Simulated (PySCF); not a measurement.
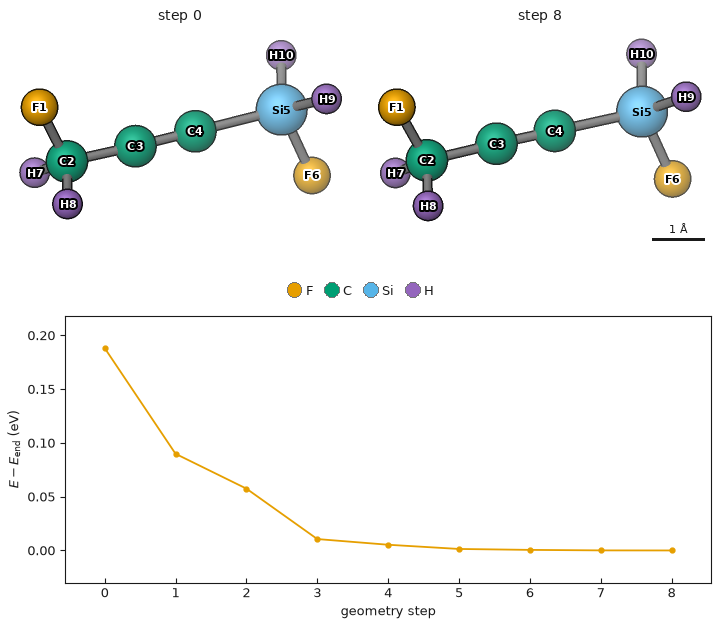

First and last geometry of a relaxation of C₃H₄F₂Si, with the history of the run. A ball-and-stick model, seen at a tilt.

The start comes from GFN2-xTB. Its atoms were then displaced at random by about 0.01 Å.

Computed with PBE0-D3(BJ)/def2-SVP geometry optimisation, gas phase in PySCF. 

**What do the curves and the structures tell?**

It converged. Over 8 geometry steps the energy falls by 0.188 eV. The largest move after the best rigid fit is that of F6, 0.069 Å. Largest moves by element: F 0.069 Å, C 0.054 Å, H 0.051 Å, Si 0.040 Å. Among the contacts that change: Si5–H10 1.443 → 1.485 Å, C3–C4 1.258 → 1.218 Å, Si5–F6 1.598 → 1.623 Å, C2–C3 1.435 → 1.458 Å. Among the angles between lasting bonds that change: H9–Si5–H10 116.1° → 111.8°, H7–C2–H8 111.2° → 108.0°, F6–Si5–H9 105.5° → 108.2°.

Time and hardware: the PBE0-D3(BJ)/def2-SVP geometry optimisation behind this (10 atoms in its input) needed 51 s of wall time on one thread of Arm Neoverse N1, with a peak memory of 0.42 GiB. The host was shared, so the time is rough.
